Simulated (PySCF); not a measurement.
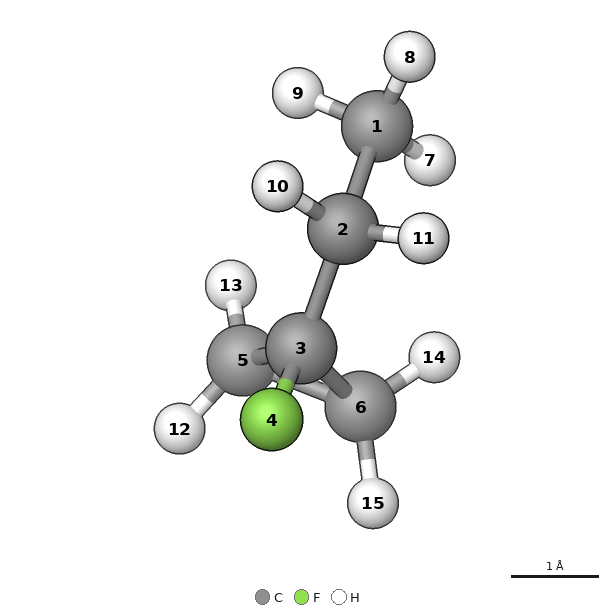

The atoms are numbered. Geometry: a frame of a GFN2-xTB molecular-dynamics simulation, not a minimum.

List the bonds and their lengths.

```
  bond  length (Å)   order
 C1–C2       1.611  single
 C1–H7       1.103  single
 C1–H8       1.044  single
 C1–H9       1.073  single
 C2–C3       1.531  single
C2–H10       1.114  single
C2–H11       1.110  single
 C3–F4       1.354  single
 C3–C5       1.483  single
 C3–C6       1.516  single
 C5–C6       1.467  single
C5–H12       1.076  single
C5–H13       1.100  single
C6–H14       1.080  single
C6–H15       1.125  single
```

Cost: the PBE0/pcSseg-1 NMR shielding run behind this (15 atoms in its input) took 36 s of wall time on one thread (processor not recorded).
